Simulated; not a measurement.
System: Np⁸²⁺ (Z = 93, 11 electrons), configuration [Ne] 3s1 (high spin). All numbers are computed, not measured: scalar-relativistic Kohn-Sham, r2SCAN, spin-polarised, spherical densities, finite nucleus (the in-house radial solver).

```
Z 93
configuration [Ne] 3s1
relativity scalar-relativistic
functional r2scan,r2scan
spin polarised
nucleus finite rms 5.7436 fm
c 137.035999084
```

Wanted: the number of electrons inside radius r (solid) and the radial density 4πr²ρ (dashed).

The count levels off at 11 electrons. Half of them lie within 0.0454 bohr, 90 % within 0.102 bohr and 99 % within 0.194 bohr. The radial density has a minimum at 0.0189 bohr, where the count stands at 2.0; this parts the shells that the density resolves.

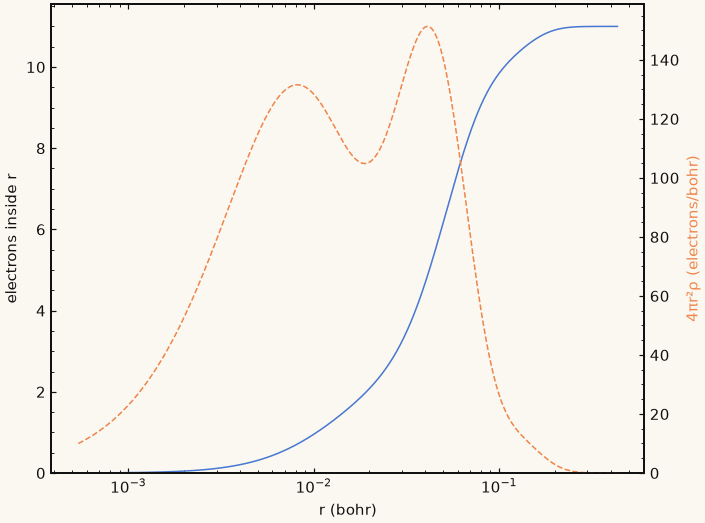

Time and hardware: the run behind this took 0.1 s of wall time on one thread (processor not recorded).
